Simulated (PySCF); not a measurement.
# C3H6BFO: core binding energies at several levels of theory, part 3 of 4

PySCF 2.14.0. Atoms count from 0. Earlier steps stand in the parts before.

## 6. Core holes by ΔSCF: HF, X2C

What the job is given:

```
{"job": {"kind": "xps", "xc": "HF"}, "charge": 0, "multiplicity": 1}
B      2.480552     0.159716    -0.511854
C      1.303751    -0.538204     0.134249
F      1.446432    -1.676117     0.833236
C      0.048043    -0.020403     0.028837
O     -1.018401    -0.586584     0.564254
C     -2.248651     0.086460     0.417939
H      2.268383     1.178187    -1.128038
H      3.599797    -0.280635    -0.419234
H     -0.091434     0.909038    -0.535397
H     -3.033834    -0.601085     0.754620
H     -2.435162     0.357344    -0.634616
H     -2.276839     0.996755     1.039660
```

Level: delta-SCF UKS HF, pcX-2 on the ionised atom, pcseg-1 elsewhere, spin-free X2C.

The program printed:

```text
ground state, core basis on atom 0 (B), 145 functions
  cycle   1  E = -316.01054356  |g| = 6.66e-01
  cycle   2  E = -316.10725021  |g| = 3.44e-01
  cycle   3  E = -316.13046962  |g| = 7.96e-02
  cycle   4  E = -316.13230100  |g| = 1.99e-02
  cycle   5  E = -316.13246228  |g| = 5.99e-03
  cycle   6  E = -316.13248334  |g| = 2.23e-03
  cycle   7  E = -316.13248804  |g| = 1.19e-03
  cycle   8  E = -316.13248882  |g| = 3.16e-04
  E(ground) = -316.13248882 Eh
hole in B 1s of atom 0
  cycle   1  E = -308.53432003  |g| = 1.14e+00
  cycle   2  E = -308.74365796  |g| = 6.58e-01
  cycle   3  E = -308.93333376  |g| = 1.83e-01
  cycle   4  E = -308.95111562  |g| = 4.17e-02
  cycle   5  E = -308.95300700  |g| = 2.37e-02
  cycle   6  E = -308.95464896  |g| = 2.21e-02
  cycle   7  E = -308.95610382  |g| = 2.27e-02
  cycle   8  E = -308.95414173  |g| = 2.09e-02
  cycle   9  E = -308.94852613  |g| = 1.95e-02
  cycle  10  E = -308.94826175  |g| = 1.28e-02
  cycle  11  E = -308.94825808  |g| = 5.60e-03
  cycle  12  E = -308.94829394  |g| = 2.43e-03
  cycle  13  E = -308.94830538  |g| = 8.92e-04
  cycle  14  E = -308.94830621  |g| = 4.75e-04
  E(ion) = -308.94830621 Eh   <S^2> = 0.8722   hole on atom = 1.000   binding energy = 195.492 eV
ground state, core basis on atom 1 (C), 145 functions
  cycle   1  E = -316.14777337  |g| = 3.56e-02
  cycle   2  E = -316.14799039  |g| = 7.27e-03
  cycle   3  E = -316.14800673  |g| = 3.91e-03
  cycle   4  E = -316.14801029  |g| = 8.37e-04
  cycle   5  E = -316.14801069  |g| = 3.15e-04
  E(ground) = -316.14801069 Eh
hole in C 1s of atom 1
  cycle   1  E = -304.85837960  |g| = 1.49e+00
  cycle   2  E = -305.16818713  |g| = 8.95e-01
  cycle   3  E = -305.41928551  |g| = 1.51e-01
  cycle   4  E = -305.42852144  |g| = 5.11e-02
  cycle   5  E = -305.42994485  |g| = 2.17e-02
  cycle   6  E = -305.43072105  |g| = 1.34e-02
  cycle   7  E = -305.43117504  |g| = 8.15e-03
  cycle   8  E = -305.43139393  |g| = 5.01e-03
  cycle   9  E = -305.43149778  |g| = 2.63e-03
  cycle  10  E = -305.43152532  |g| = 8.46e-04
  cycle  11  E = -305.43152828  |g| = 4.51e-04
  E(ion) = -305.43152828 Eh   <S^2> = 0.8214   hole on atom = 1.000   binding energy = 291.610 eV
ground state, core basis on atom 2 (F), 145 functions
  cycle   1  E = -316.19586949  |g| = 4.11e-02
  cycle   2  E = -316.19601091  |g| = 1.01e-02
  cycle   3  E = -316.19602638  |g| = 5.46e-03
  cycle   4  E = -316.19603101  |g| = 8.11e-04
  cycle   5  E = -316.19603137  |g| = 2.44e-04
  E(ground) = -316.19603137 Eh
hole in F 1s of atom 2
  cycle   1  E = -289.88932208  |g| = 2.56e+00
  cycle   2  E = -290.55936859  |g| = 1.17e+00
  cycle   3  E = -290.78545743  |g| = 8.56e-02
  cycle   4  E = -290.78767039  |g| = 2.07e-02
  cycle   5  E = -290.78796486  |g| = 9.78e-03
  cycle   6  E = -290.78805173  |g| = 3.46e-03
  cycle   7  E = -290.78806321  |g| = 1.18e-03
  cycle   8  E = -290.78806480  |g| = 5.98e-04
  cycle   9  E = -290.78806558  |g| = 3.91e-04
  E(ion) = -290.78806558 Eh   <S^2> = 0.7615   hole on atom = 1.000   binding energy = 691.386 eV
ground state, core basis on atom 3 (C), 145 functions
  cycle   1  E = -316.14505077  |g| = 5.77e-02
  cycle   2  E = -316.14541532  |g| = 3.23e-02
  cycle   3  E = -316.14557904  |g| = 3.77e-03
  cycle   4  E = -316.14558297  |g| = 5.55e-04
  cycle   5  E = -316.14558318  |g| = 2.37e-04
  E(ground) = -316.14558318 Eh
hole in C 1s of atom 3
  cycle   1  E = -304.80915909  |g| = 1.49e+00
  cycle   2  E = -305.08057006  |g| = 9.55e-01
  cycle   3  E = -305.37518371  |g| = 1.47e-01
  cycle   4  E = -305.38622216  |g| = 4.52e-02
  cycle   5  E = -305.38824835  |g| = 2.83e-02
  cycle   6  E = -305.39061495  |g| = 2.39e-02
  cycle   7  E = -305.39268171  |g| = 2.23e-02
  cycle   8  E = -305.39504470  |g| = 2.13e-02
  cycle   9  E = -305.40109931  |g| = 1.00e-02
  cycle  10  E = -305.40153348  |g| = 5.12e-03
  cycle  11  E = -305.40162112  |g| = 3.44e-03
  cycle  12  E = -305.40162833  |g| = 1.64e-03
  cycle  13  E = -305.40162838  |g| = 1.59e-03
  cycle  14  E = -305.40163577  |g| = 9.31e-04
  cycle  15  E = -305.40164040  |g| = 1.58e-04
  E(ion) = -305.40164040 Eh   <S^2> = 1.2385   hole on atom = 1.000   binding energy = 292.358 eV
ground state, core basis on atom 4 (O), 145 functions
  cycle   1  E = -316.17463251  |g| = 3.91e-02
  cycle   2  E = -316.17478864  |g| = 9.39e-03
  cycle   3  E = -316.17480305  |g| = 5.30e-03
  cycle   4  E = -316.17480786  |g| = 6.58e-04
  cycle   5  E = -316.17480805  |g| = 2.75e-04
  E(ground) = -316.17480805 Eh
hole in O 1s of atom 4
  cycle   1  E = -295.54561215  |g| = 2.21e+00
  cycle   2  E = -296.05419276  |g| = 1.19e+00
  cycle   3  E = -296.36781624  |g| = 1.17e-01
  cycle   4  E = -296.37279192  |g| = 3.25e-02
  cycle   5  E = -296.37340109  |g| = 1.46e-02
  cycle   6  E = -296.37369016  |g| = 6.62e-03
  cycle   7  E = -296.37374951  |g| = 2.44e-03
  cycle   8  E = -296.37376455  |g| = 1.85e-03
  cycle   9  E = -296.37377740  |g| = 1.85e-03
  cycle  10  E = -296.37377676  |g| = 1.85e-03
  cycle  11  E = -296.37373447  |g| = 1.66e-03
  cycle  12  E = -296.37363378  |g| = 9.29e-04
  cycle  13  E = -296.37361304  |g| = 4.61e-04
  cycle  14  E = -296.37361058  |g| = 1.06e-04
  E(ion) = -296.37361058 Eh   <S^2> = 0.7791   hole on atom = 1.000   binding energy = 538.818 eV
ground state, core basis on atom 5 (C), 145 functions
  cycle   1  E = -316.14056913  |g| = 4.24e-02
  cycle   2  E = -316.14074170  |g| = 2.47e-02
  cycle   3  E = -316.14084743  |g| = 3.23e-03
  cycle   4  E = -316.14084978  |g| = 5.61e-04
  cycle   5  E = -316.14084989  |g| = 2.57e-04
  E(ground) = -316.14084989 Eh
hole in C 1s of atom 5
  cycle   1  E = -304.82660007  |g| = 1.48e+00
  cycle   2  E = -305.18852181  |g| = 7.44e-01
  cycle   3  E = -305.36333201  |g| = 1.19e-01
  cycle   4  E = -305.36912523  |g| = 3.58e-02
  cycle   5  E = -305.36999425  |g| = 1.93e-02
  cycle   6  E = -305.37062731  |g| = 1.14e-02
  cycle   7  E = -305.37095920  |g| = 5.52e-03
  cycle   8  E = -305.37104030  |g| = 2.67e-03
  cycle   9  E = -305.37105544  |g| = 1.21e-03
  cycle  10  E = -305.37105899  |g| = 6.60e-04
  cycle  11  E = -305.37106008  |g| = 3.59e-04
  E(ion) = -305.37106008 Eh   <S^2> = 0.7957   hole on atom = 1.000   binding energy = 293.061 eV
```

Wall time 29 s (1 thread of Arm Neoverse V1, shared host); peak memory 0.54 GiB.

The holes in one table. −ε is the ground-state orbital energy:

| hole | stands for | environment | ΔSCF (eV) | −ε (eV) | ⟨S²⟩ |
| --- | --- | --- | --- | --- | --- |
| B1s on B0 | B0 | boron bonded to C, 2 H | 195.49 (doubtful) | 206.8 | 0.872 |
| C1s on C1 | C1 | β carbon of an enol-ether or enamine type C=C bonded to F | 291.61 | 307.2 | 0.821 |
| F1s on F2 | F2 | vinylic fluorine | 691.39 | 715.8 | 0.762 |
| C1s on C3 | C3 | alkene carbon bearing oxygen | 292.36 (doubtful) | 308.5 | 1.239 |
| O1s on O4 | O4 | ether oxygen | 538.82 | 561.4 | 0.779 |
| C1s on C5 | C5 | methyl carbon bonded to O | 293.06 | 307.9 | 0.796 |

Doubtful: the ion did not converge, its hole moved, or its ⟨S²⟩ is well above 0.75.

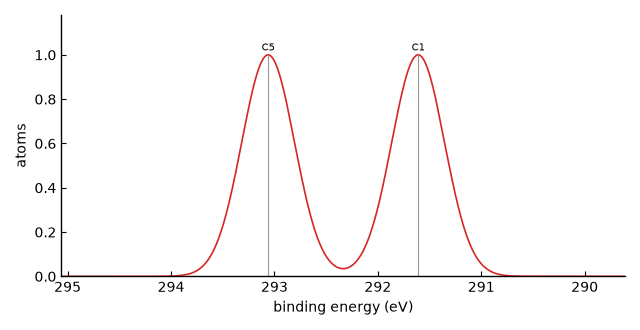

The C1s photoelectron lines, weighted by the number of atoms. Only 2 of the 3 C atoms are covered by sound results. Lines are broadened to a width of 0.60 eV (Gaussian).

## 7. Core holes by ΔSCF: SCAN, X2C

Settings changed since step 6:

```diff
@@ -1,2 +1,2 @@
-{"job": {"kind": "xps", "xc": "HF"}, "charge": 0, "multiplicity": 1}
+{"job": {"kind": "xps", "basis": "pcX-1"}, "charge": 0, "multiplicity": 1}
 B      2.480552     0.159716    -0.511854
```

Method: delta-SCF UKS SCAN, pcX-1 on the ionised atom, pcseg-1 elsewhere, spin-free X2C.

The program printed:

```text
ground state, core basis on atom 0 (B), 124 functions
  cycle   1  E = -317.72224356  |g| = 5.33e-01
  cycle   2  E = -317.62383271  |g| = 8.93e-01
  cycle   3  E = -317.77676790  |g| = 1.57e-01
  cycle   4  E = -317.78165317  |g| = 7.08e-02
  cycle   5  E = -317.78252249  |g| = 3.50e-02
  cycle   6  E = -317.78285471  |g| = 6.94e-03
  cycle   7  E = -317.78286546  |g| = 2.91e-03
  cycle   8  E = -317.78286765  |g| = 4.81e-04
  E(ground) = -317.78984233 Eh
hole in B 1s of atom 0
  cycle   1  E = -310.19260086  |g| = 1.16e+00
  cycle   2  E = -308.83257143  |g| = 1.81e+00
  cycle   3  E = -310.34738603  |g| = 6.96e-01
  cycle   4  E = -310.53980218  |g| = 4.20e-01
  cycle   5  E = -310.60931568  |g| = 1.59e-01
  cycle   6  E = -310.62052293  |g| = 5.52e-02
  cycle   7  E = -310.62281588  |g| = 3.36e-02
  cycle   8  E = -310.62404391  |g| = 2.23e-02
  cycle   9  E = -310.62477971  |g| = 1.71e-02
  cycle  10  E = -310.62528826  |g| = 7.24e-03
  cycle  11  E = -310.62534415  |g| = 2.65e-03
  cycle  12  E = -310.62534937  |g| = 1.24e-03
  cycle  13  E = -310.62534950  |g| = 8.20e-04
  cycle  14  E = -310.62534952  |g| = 2.21e-04
  E(ion) = -310.63257080 Eh   <S^2> = 1.1407   hole on atom = 1.000   binding energy = 194.759 eV
ground state, core basis on atom 1 (C), 124 functions
  cycle   1  E = -317.78502022  |g| = 2.94e-02
  cycle   2  E = -317.78480080  |g| = 4.05e-02
  cycle   3  E = -317.78513706  |g| = 9.29e-03
  cycle   4  E = -317.78513893  |g| = 8.58e-03
  cycle   5  E = -317.78516043  |g| = 1.38e-03
  cycle   6  E = -317.78516102  |g| = 3.37e-04
  E(ground) = -317.79125790 Eh
hole in C 1s of atom 1
  cycle   1  E = -306.48468149  |g| = 1.51e+00
  cycle   2  E = -304.93179742  |g| = 2.31e+00
  cycle   3  E = -306.89900022  |g| = 5.99e-01
  cycle   4  E = -306.91357840  |g| = 5.91e-01
  cycle   5  E = -307.05094998  |g| = 1.12e-01
  cycle   6  E = -307.05563576  |g| = 3.20e-02
  cycle   7  E = -307.05606207  |g| = 1.61e-02
  cycle   8  E = -307.05616700  |g| = 6.45e-03
  cycle   9  E = -307.05618980  |g| = 2.10e-03
  cycle  10  E = -307.05619549  |g| = 1.22e-03
  cycle  11  E = -307.05619716  |g| = 3.29e-04
  E(ion) = -307.06245522 Eh   <S^2> = 0.7799   hole on atom = 1.000   binding energy = 291.946 eV
ground state, core basis on atom 2 (F), 124 functions
  cycle   1  E = -317.78108998  |g| = 4.25e-02
  cycle   2  E = -317.78074120  |g| = 4.74e-02
  cycle   3  E = -317.78123535  |g| = 1.81e-02
  cycle   4  E = -317.78127398  |g| = 1.36e-02
  cycle   5  E = -317.78132570  |g| = 1.44e-03
  cycle   6  E = -317.78132694  |g| = 4.34e-04
  E(ground) = -317.78911815 Eh
hole in F 1s of atom 2
  cycle   1  E = -291.44403421  |g| = 2.57e+00
  cycle   2  E = -291.06494750  |g| = 2.24e+00
  cycle   3  E = -292.14423702  |g| = 5.88e-01
  cycle   4  E = -292.21403401  |g| = 4.70e-01
  cycle   5  E = -292.31675313  |g| = 1.45e-01
  cycle   6  E = -292.32496310  |g| = 5.48e-02
  cycle   7  E = -292.32607189  |g| = 1.13e-02
  cycle   8  E = -292.32613690  |g| = 4.40e-03
  cycle   9  E = -292.32614748  |g| = 1.38e-03
  cycle  10  E = -292.32614900  |g| = 3.04e-04
  E(ion) = -292.33934302 Eh   <S^2> = 0.7564   hole on atom = 1.000   binding energy = 692.524 eV
ground state, core basis on atom 3 (C), 124 functions
  cycle   1  E = -317.78441260  |g| = 4.33e-02
  cycle   2  E = -317.78357172  |g| = 7.05e-02
  cycle   3  E = -317.78465874  |g| = 1.72e-02
  cycle   4  E = -317.78473438  |g| = 8.25e-03
  cycle   5  E = -317.78474799  |g| = 1.63e-03
  cycle   6  E = -317.78474866  |g| = 3.69e-04
  E(ground) = -317.79127724 Eh
hole in C 1s of atom 3
  cycle   1  E = -306.45534952  |g| = 1.51e+00
  cycle   2  E = -305.16025561  |g| = 2.21e+00
  cycle   3  E = -306.82295548  |g| = 6.80e-01
  cycle   4  E = -306.88595045  |g| = 5.66e-01
  cycle   5  E = -307.01995810  |g| = 1.67e-01
  cycle   6  E = -307.02754330  |g| = 9.46e-02
  cycle   7  E = -307.03141861  |g| = 2.67e-02
  cycle   8  E = -307.03188434  |g| = 8.96e-03
  cycle   9  E = -307.03203844  |g| = 6.02e-03
  cycle  10  E = -307.03218476  |g| = 4.11e-03
  cycle  11  E = -307.03225480  |g| = 2.25e-03
  cycle  12  E = -307.03226124  |g| = 8.12e-04
  cycle  13  E = -307.03226131  |g| = 4.11e-04
  E(ion) = -307.03767378 Eh   <S^2> = 0.8512   hole on atom = 1.000   binding energy = 292.620 eV
ground state, core basis on atom 4 (O), 124 functions
  cycle   1  E = -317.78547217  |g| = 3.75e-02
  cycle   2  E = -317.78450042  |g| = 6.42e-02
  cycle   3  E = -317.78563531  |g| = 1.85e-02
  cycle   4  E = -317.78571333  |g| = 9.96e-03
  cycle   5  E = -317.78573125  |g| = 1.92e-03
  cycle   6  E = -317.78573331  |g| = 4.03e-04
  E(ground) = -317.78950013 Eh
hole in O 1s of atom 4
  cycle   1  E = -297.12109467  |g| = 2.22e+00
  cycle   2  E = -294.44857886  |g| = 2.93e+00
  cycle   3  E = -297.16898829  |g| = 1.01e+00
  cycle   4  E = -297.70480241  |g| = 6.51e-01
  cycle   5  E = -297.91322440  |g| = 2.64e-01
  cycle   6  E = -297.94246950  |g| = 1.10e-01
  cycle   7  E = -297.94736464  |g| = 3.86e-02
  cycle   8  E = -297.94783585  |g| = 1.39e-02
  cycle   9  E = -297.94791277  |g| = 3.30e-03
  cycle  10  E = -297.94792083  |g| = 1.23e-03
  cycle  11  E = -297.94792455  |g| = 7.60e-04
  cycle  12  E = -297.94792576  |g| = 5.29e-04
  cycle  13  E = -297.94792734  |g| = 2.92e-04
  E(ion) = -297.95314533 Eh   <S^2> = 0.7628   hole on atom = 1.000   binding energy = 539.775 eV
ground state, core basis on atom 5 (C), 124 functions
  cycle   1  E = -317.78348372  |g| = 3.43e-02
  cycle   2  E = -317.78319529  |g| = 4.78e-02
  cycle   3  E = -317.78367361  |g| = 1.23e-02
  cycle   4  E = -317.78369693  |g| = 7.33e-03
  cycle   5  E = -317.78370844  |g| = 2.16e-03
  cycle   6  E = -317.78371054  |g| = 4.47e-04
  E(ground) = -317.78936441 Eh
hole in C 1s of atom 5
  cycle   1  E = -306.46338291  |g| = 1.49e+00
  cycle   2  E = -303.02764334  |g| = 2.54e+00
  cycle   3  E = -305.61225586  |g| = 1.51e+00
  cycle   4  E = -306.92688527  |g| = 4.58e-01
  cycle   5  E = -306.99398650  |g| = 2.09e-01
  cycle   6  E = -307.00427734  |g| = 1.19e-01
  cycle   7  E = -307.01147656  |g| = 2.58e-02
  cycle   8  E = -307.01183353  |g| = 5.56e-03
  cycle   9  E = -307.01186366  |g| = 2.35e-03
  cycle  10  E = -307.01186770  |g| = 2.40e-03
  cycle  11  E = -307.01187232  |g| = 6.87e-04
  cycle  12  E = -307.01187098  |g| = 1.91e-04
  E(ion) = -307.01664999 Eh   <S^2> = 0.7724   hole on atom = 1.000   binding energy = 293.140 eV
```

Wall time 35 s (1 thread of Arm Neoverse V1, shared host); peak memory 0.54 GiB.

Binding energies by hole, beside the orbital energy of the ground state; the difference holds orbital relaxation and, for a density functional, its self-interaction error:

| hole | stands for | environment | ΔSCF (eV) | −ε (eV) | ⟨S²⟩ |
| --- | --- | --- | --- | --- | --- |
| B1s on B0 | B0 | boron bonded to C, 2 H | 194.76 (doubtful) | 179.6 | 1.141 |
| C1s on C1 | C1 | β carbon of an enol-ether or enamine type C=C bonded to F | 291.95 | 275.1 | 0.780 |
| F1s on F2 | F2 | vinylic fluorine | 692.52 | 666.2 | 0.756 |
| C1s on C3 | C3 | alkene carbon bearing oxygen | 292.62 (doubtful) | 275.9 | 0.851 |
| O1s on O4 | O4 | ether oxygen | 539.77 | 518.3 | 0.763 |
| C1s on C5 | C5 | methyl carbon bonded to O | 293.14 | 275.7 | 0.772 |

Doubtful: the ion did not converge, its hole moved, or its ⟨S²⟩ is well above 0.75.

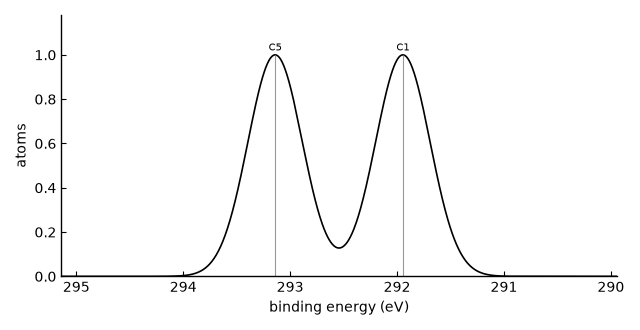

The C1s photoelectron lines, weighted by the number of atoms. Only 2 of the 3 C atoms are covered by sound results. Lines are broadened to a width of 0.60 eV (Gaussian).

(Part 3 of 4 ends here.)
